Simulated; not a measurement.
## Electronic structure of CH$_{7}$AlOS in real space

```xyz
11

Al   -1.0831   -0.8577    0.2619
S     1.0002   -1.5266    1.6907
H    -1.4355   -2.3498   -0.1552
H    -1.8619   -0.0474    1.3966
H     1.7493   -1.7775    0.5941
O    -0.2443    0.0531   -0.9353
C     0.0269    1.3961   -1.1228
H     1.5066   -0.2815    1.8345
H    -0.4669    2.0526   -0.3761
H    -0.3068    1.7360   -2.1221
H     1.1154    1.6027   -1.0663
```

Level of theory: RKS PBE0-D4/def2-SVP.

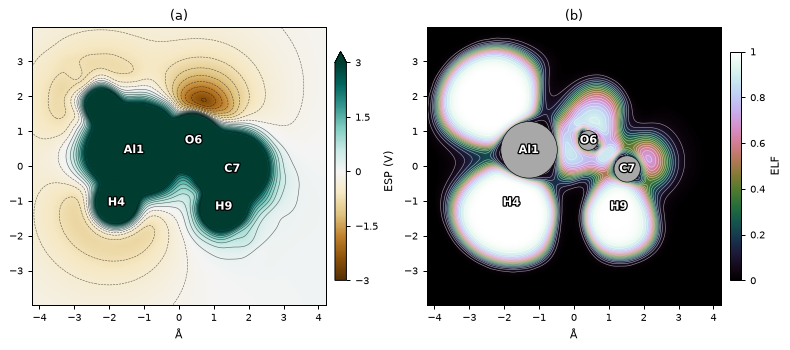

Figure 1. (a) electrostatic potential; (b) electron localisation function on the plane of atoms O6, C7 and H9. Grey discs cover the atomic cores in the ELF map.

Question: Read the bonding off the picture.

Answer:
- The section cuts through Al, H, O and C sites.
- C–O (1.38 Å): the ELF peaks at about 0.90 between the atoms; a polar covalent bond.
- Al–O (1.72 Å): the ELF peaks at about 0.85 in the valence shell of O, 0.6 Å from its nucleus, and is about 0.35 at the midpoint.
- C–H (1.11 Å): the ELF climbs to about 1 towards the hydrogen, as it does in any bond to H (an ordinary covalent bond to hydrogen).
- Al–H (1.60 Å): the ELF climbs to about 1 towards the hydrogen.
- The ELF also peaks beside O6, away from the bonds: lone-pair regions.
- In this plane, outside the dense part of the molecule, the potential is most negative (−2.4 V) near O6.

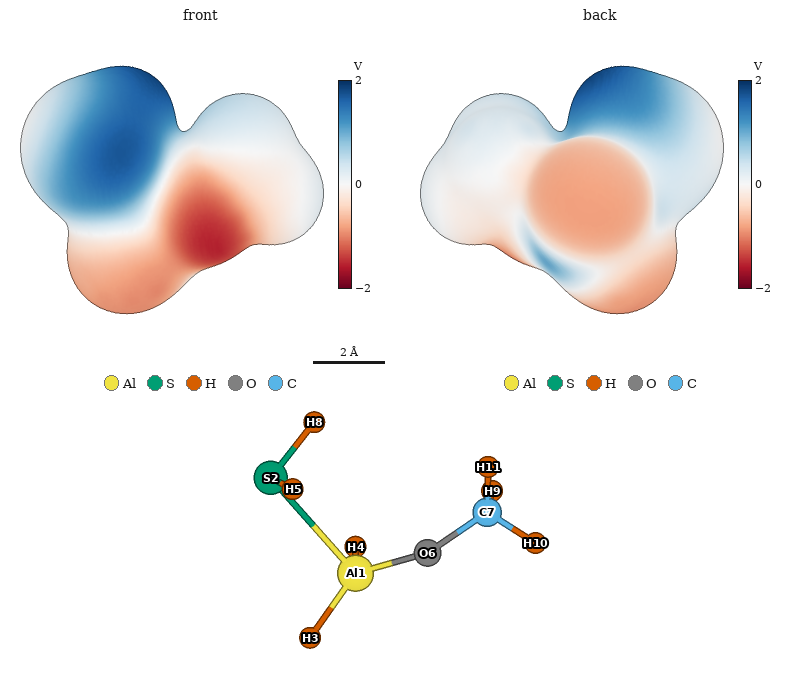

Figure 2. The electrostatic potential painted on the density surface at 0.001 e/bohr³, seen from the front and from behind; the colour scale runs from red (negative) to blue (positive). The bare structure is drawn below in the same view.

Question: Describe the electrostatic potential map.

Answer: The most negative region (about −1.5 V, or −35 kcal/mol for a unit charge) lies over O6, the most positive (about +1.8 V, or +42 kcal/mol for a unit charge) over H8. O6 is a likely acceptor of a hydrogen bond.

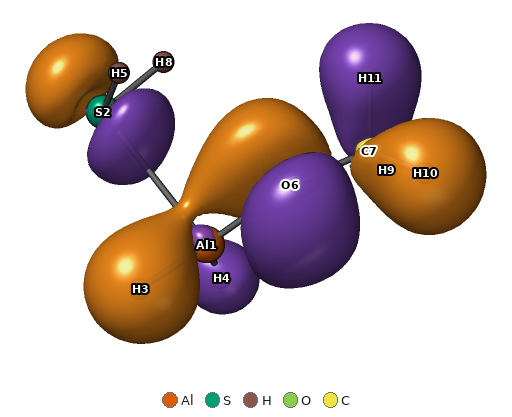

Figure 3. The HOMO at ±0.08 Å⁻³ᐟ² (orange and purple are the two phases), seen across its widest extent.

Question: Describe this orbital and give its energy.

Answer: It lies mainly on O6 (about 50 %), C7 (about 10 %), Al1 (about 10 %), H10 (about 5 %) and S2 (about 5 %). Its energy is −7.29 eV.

The PBE0-D4/def2-SVP relaxation behind this (11 atoms in its input) took 32 s of wall time on 2 threads of Intel Xeon 6975P-C (Granite Rapids), with a peak memory of 0.22 GiB. The command was `dft run input.yaml --threads 2 --pin off --max-ram 3072MiB --backend cpu --events-out ev --progress --plain --runs-dir out`. The host was shared with other jobs. The program was a development build.
